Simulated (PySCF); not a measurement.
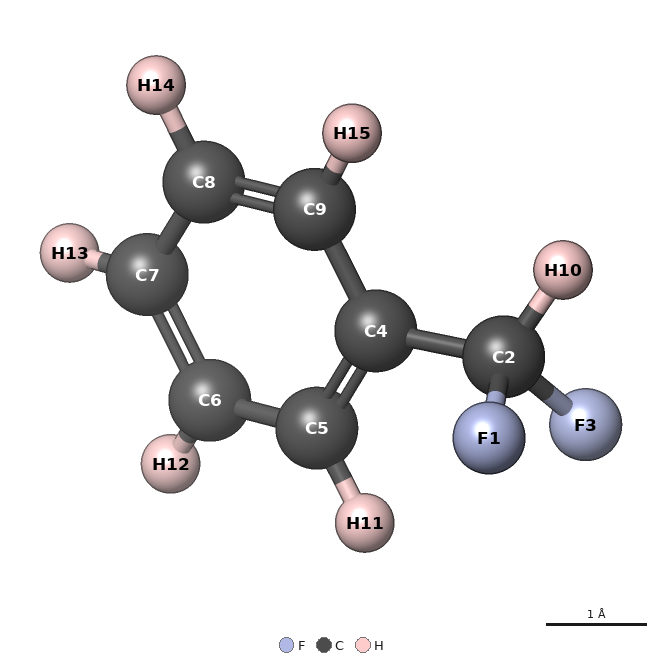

The view is orthographic, and the bar gives the scale. Geometry: a frame of a GFN2-xTB molecular-dynamics simulation, not a minimum.

Give an XYZ file in the frame of the picture: x to the right, y up, z towards the viewer, origin at the mean of the atomic positions.

```xyz
15
C7H6F2
F    1.69  -1.21   2.16
C    1.83  -0.39   1.09
F    2.66  -1.07   0.21
C    0.55  -0.13   0.42
C   -0.05  -1.11  -0.36
C   -1.12  -0.83  -1.23
C   -1.75   0.44  -1.07
C   -1.18   1.37  -0.22
C   -0.07   1.09   0.56
H    2.43   0.49   1.33
H    0.44  -2.06  -0.37
H   -1.52  -1.47  -1.90
H   -2.54   0.66  -1.70
H   -1.67   2.35  -0.01
H    0.31   1.86   1.10
```

The PBE0/pcSseg-1 NMR shielding run behind this (15 atoms in its input) took 21 s (wall time) on one thread of Intel Xeon Platinum 8488C, with a peak memory of 0.85 GiB. The host was shared, so the time is rough.
